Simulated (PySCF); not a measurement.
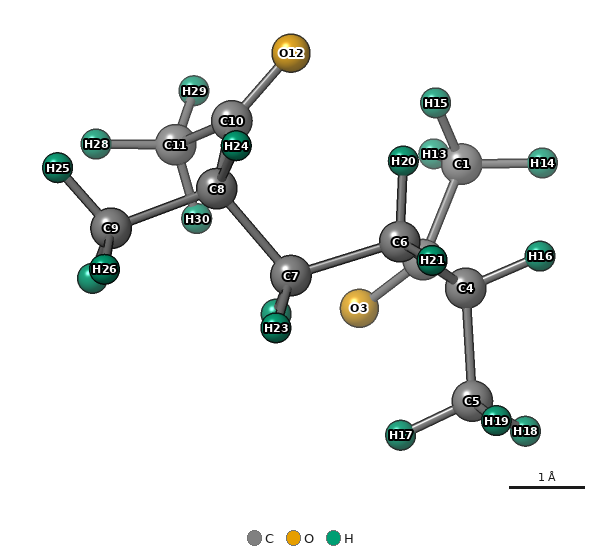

Fig. 1: The structure as given in the input (ball-and-stick view, seen at a tilt; atoms are numbered from 1 in the order of the input). Bond lengths as drawn: C–C 1.50 to 1.54 Å, C–H 1.09 to 1.10 Å and C–O 1.21 Å.

C$_{10}$H$_{18}$O$_{2}$: NMR shielding calculation

C$_{10}$H$_{18}$O$_{2}$, computed with GIAO B97-2/6-31G* NMR shielding, non-relativistic, gas phase (PySCF 2.14.0).

The geometry comes from this level: GFN2-xTB. Figures and captions count atoms from 1; the log counts them from 0 in places.

The program's output
```
coarse grid: 24192 points
cycle   1  E = -541.9914717645  dE =  1.447e+00  |g| = 1.126e+00  |ddm| = 4.847e+00
cycle   2  E = -541.3175254092  dE =  6.739e-01  |g| = 2.154e+00  |ddm| = 3.078e+00
cycle   3  E = -542.2422155817  dE = -9.247e-01  |g| = 2.743e-01  |ddm| = 2.316e+00
cycle   4  E = -542.2601739032  dE = -1.796e-02  |g| = 6.533e-02  |ddm| = 3.190e-01
cycle   5  E = -542.2611540303  dE = -9.801e-04  |g| = 1.418e-02  |ddm| = 7.160e-02
cycle   6  E = -542.2611989939  dE = -4.496e-05  |g| = 4.530e-03  |ddm| = 1.844e-02
cycle   7  E = -542.2612036606  dE = -4.667e-06  |g| = 1.091e-03  |ddm| = 5.486e-03
final grid: 231192 points
cycle   8  E = -542.1567600312  dE = -1.121e-04  |g| = 8.239e-03  |ddm| = 5.179e-02
cycle   9  E = -542.1567279815  dE =  3.205e-05  |g| = 1.514e-02  |ddm| = 1.991e-02
cycle  10  E = -542.1567750478  dE = -4.707e-05  |g| = 1.847e-03  |ddm| = 1.296e-02
cycle  11  E = -542.1567757636  dE = -7.158e-07  |g| = 2.102e-04  |ddm| = 1.560e-03
cycle  12  E = -542.1567757736  dE = -9.986e-09  |g| = 8.057e-05  |ddm| = 3.045e-04
cycle  13  E = -542.1567757750  dE = -1.364e-09  |g| = 3.142e-05  |ddm| = 1.076e-04
cycle  14  E = -542.1567757752  dE = -1.703e-10  |g| = 1.409e-05  |ddm| = 3.647e-05
```

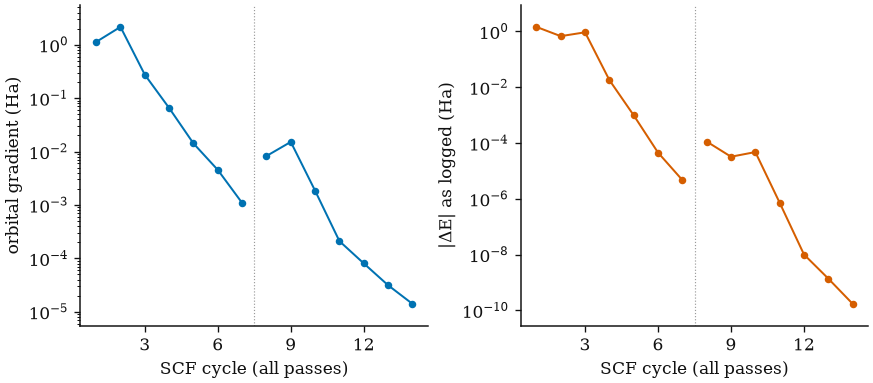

Fig. 2: Convergence of the self-consistent field: orbital gradient and size of the energy change against the SCF cycle. The dotted line marks the change from a coarse to the final integration grid. The first 7 cycles use a coarse grid, the final grid takes over at cycle 8, and the field converges after 14 cycles in all.

```
converged SCF energy = -542.1567757752

GIAO shielding tensors (ppm)
atom      isotropic    diamagn.    paramagn.     s11        s22        s33       span
  0 C      165.200     256.681     -91.481    143.378    153.458    198.765     55.387
  1 C       -6.173     246.260    -252.433    -71.883    -63.850    117.213    189.095
  2 O     -248.246     402.519    -650.764   -786.843   -329.866    371.971   1158.814
  3 C      150.810     246.280     -95.470    135.321    148.768    168.342     33.020
  4 C      178.765     247.800     -69.035    164.996    177.877    193.424     28.428
  5 C      165.954     248.642     -82.688    154.151    162.192    181.519     27.368
  6 C      166.872     249.772     -82.900    151.648    163.132    185.836     34.188
  7 C      147.960     246.821     -98.861    137.438    142.404    164.037     26.600
  8 C      175.847     248.853     -73.006    164.213    172.201    191.127     26.914
  9 C       -7.286     247.329    -254.616    -72.019    -64.033    114.193    186.212
 10 C      170.002     256.675     -86.673    154.058    161.165    194.784     40.726
 11 O     -271.005     401.347    -672.351   -810.070   -330.800    327.856   1137.925
 12 H       30.889      31.143      -0.255     27.719     29.562     35.385      7.666
 13 H       30.620      31.208      -0.589     26.886     30.425     34.549      7.663
 14 H       29.836      32.882      -3.046     26.450     30.308     32.750      6.300
 15 H       29.757      33.141      -3.384     25.171     29.815     34.286      9.115
 16 H       30.876      31.102      -0.226     26.781     31.244     34.604      7.823
 17 H       31.678      29.749       1.930     27.127     29.134     38.774     11.647
 18 H       32.028      30.749       1.280     27.968     30.052     38.064     10.097
 19 H       30.343      34.404      -4.061     25.727     30.608     34.693      8.966
 20 H       30.836      33.510      -2.674     26.630     29.565     36.315      9.685
 21 H       30.637      35.196      -4.559     25.885     31.645     34.380      8.495
 22 H       30.955      34.327      -3.372     25.364     31.938     35.564     10.200
 23 H       30.348      32.899      -2.551     26.082     30.752     34.210      8.129
 24 H       31.294      30.027       1.267     27.517     28.440     37.925     10.408
 25 H       31.510      30.405       1.104     27.216     29.774     37.539     10.323
 26 H       31.293      31.538      -0.246     28.392     30.567     34.918      6.526
 27 H       30.482      31.283      -0.801     25.628     31.696     34.122      8.495
 28 H       30.976      31.479      -0.503     27.973     29.756     35.198      7.225
 29 H       30.132      33.335      -3.202     27.041     30.362     32.993      5.952
```

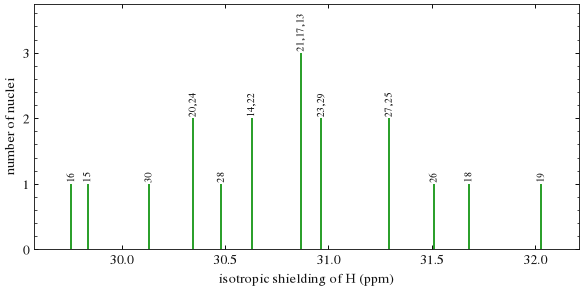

Fig. 3: Isotropic shieldings of the hydrogen nuclei in this fixed geometry, labelled by atom number; shielding grows to the right, so chemical shift grows to the left. The least shielded is H16 (29.8 ppm), the most shielded H19 (32.0 ppm).

This output came from the following input.

The input
```
{"job": {"xc": "B97-2", "basis": "6-31G*", "kind": "nmr", "pop": false}, "charge": 0, "multiplicity": 1}
C     -1.669520     2.203570    -0.658016
C     -1.651744     0.989569     0.226251
O     -1.325028     1.039381     1.388989
C     -2.001241    -0.321982    -0.457719
C     -2.712866    -1.272847     0.502434
C     -0.698169    -0.940052    -1.008393
C      0.356803    -1.223784     0.068665
C      1.767401    -0.740206    -0.329451
C      2.797894    -1.228450     0.683787
C      1.712849     0.769415    -0.483104
C      1.931874     1.601828     0.746216
O      1.436872     1.267366    -1.551854
H     -1.520619     3.102972    -0.066233
H     -2.604644     2.269824    -1.207796
H     -0.856371     2.117456    -1.378311
H     -2.652575    -0.116176    -1.312306
H     -2.123963    -1.416531     1.403782
H     -3.677855    -0.862157     0.791552
H     -2.873634    -2.238193     0.028423
H     -0.285775    -0.256578    -1.752517
H     -0.959186    -1.864059    -1.528101
H      0.080572    -0.734650     1.003351
H      0.411921    -2.295710     0.266465
H      2.003939    -1.155489    -1.315743
H      3.786007    -0.837121     0.451465
H      2.850240    -2.314961     0.655968
H      2.526231    -0.929942     1.693007
H      2.906295     1.399412     1.181610
H      1.858606     2.656032     0.490987
H      1.167667     1.360623     1.483101
```

The first line tells a small driver script what to run in PySCF; the rest is the geometry in Å.

Run as:
```bash
OMP_NUM_THREADS=1 python <driver script> task.json out
```

Summary

| quantity | value |
| --- | --- |
| outcome | converged |
| total energy | −542.156776 hartree |
| HOMO | −6.49 eV |
| LUMO | −0.44 eV |
| dipole moment | 1.45 D |
| isotropic shielding, C | −7.3 to 178.8 ppm |
| isotropic shielding, O | −271.0 to −248.2 ppm |
| isotropic shielding, H | 29.8 to 32.0 ppm |
| hardware | 1 CPU thread, shared host |
| wall time | 47 s |
| peak memory | 1.1 GiB |

Hardware used: one thread of AMD EPYC 7B13. The machine was shared with other jobs.
